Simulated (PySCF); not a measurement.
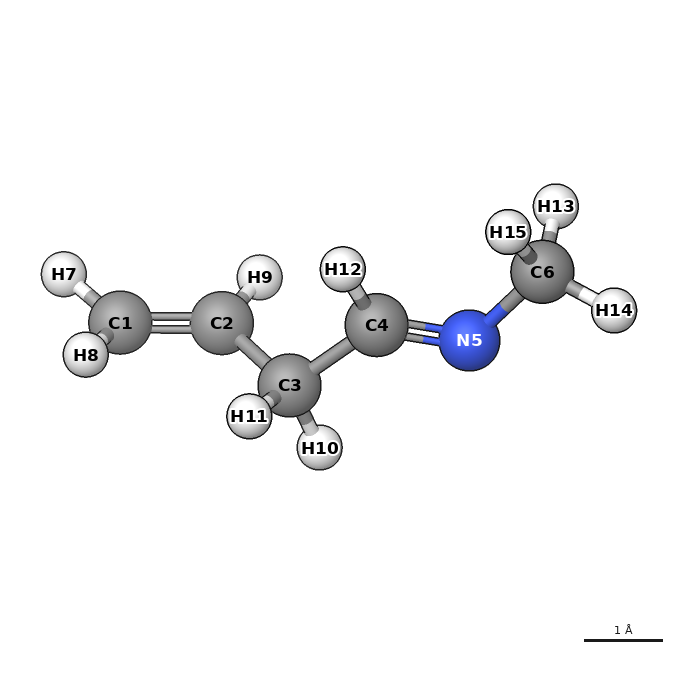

Numbered structure. Geometry: a frame of a GFN2-xTB molecular-dynamics simulation, not a minimum.

List the bonds and their lengths.

```json
{"bond": "C1–C2", "length (Å)": "1.325", "order": "double"}
{"bond": "C1–H7", "length (Å)": "1.081", "order": "single"}
{"bond": "C1–H8", "length (Å)": "1.074", "order": "single"}
{"bond": "C2–C3", "length (Å)": "1.478", "order": "single"}
{"bond": "C2–H9", "length (Å)": "1.049", "order": "single"}
{"bond": "C3–C4", "length (Å)": "1.477", "order": "single"}
{"bond": "C3–H10", "length (Å)": "1.071", "order": "single"}
{"bond": "C3–H11", "length (Å)": "1.091", "order": "single"}
{"bond": "C4–N5", "length (Å)": "1.239", "order": "double"}
{"bond": "C4–H12", "length (Å)": "1.103", "order": "single"}
{"bond": "N5–C6", "length (Å)": "1.458", "order": "single"}
{"bond": "C6–H13", "length (Å)": "1.090", "order": "single"}
{"bond": "C6–H14", "length (Å)": "1.093", "order": "single"}
{"bond": "C6–H15", "length (Å)": "1.162", "order": "single"}
```

The PBE0/pcSseg-1 NMR shielding run behind this (15 atoms in its input) took 19 s of wall time on one thread (processor not recorded).
